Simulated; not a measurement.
# Band structure of Ga₂S₃

A single layer of Ga₂S₃ with a hexagonal cell, 6.0 Å from its lowest to its highest nuclei, with a = 3.646 Å in the plane. The bands below were calculated with the PBE functional and spin–orbit coupling (a plane-wave cutoff of 420 eV and 9 × 9 × 1 k-points). Dots are the computed points. Zero is the top of the valence band.

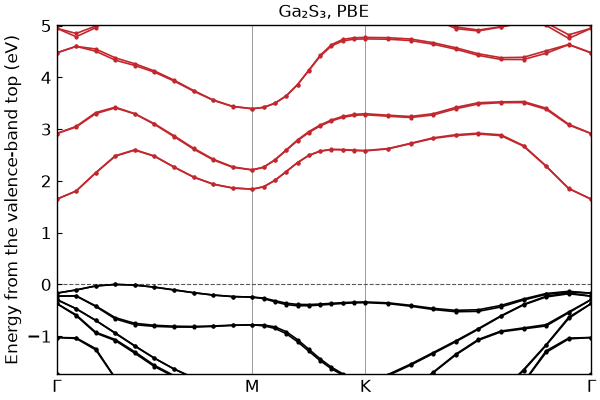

**Where on the path is the highest filled state?** Between Γ and M (about 30 % of the way from Γ).

**Where does the lowest empty state lie?** At Γ.

**Is the gap on this path direct, and how large is it?** Indirect, 1.65 eV; the smallest vertical gap is 1.81 eV.

Gaps from PBE tend to fall short of measured ones, often by a third or more.

Cost of the run (SCF and bands, PBE, spin-orbit, Ga2S3, 5 atoms, k-mesh 9×9×1, cutoff 420 eV): 62 s of wall time on 4 threads of Arm Neoverse V2, shared host.
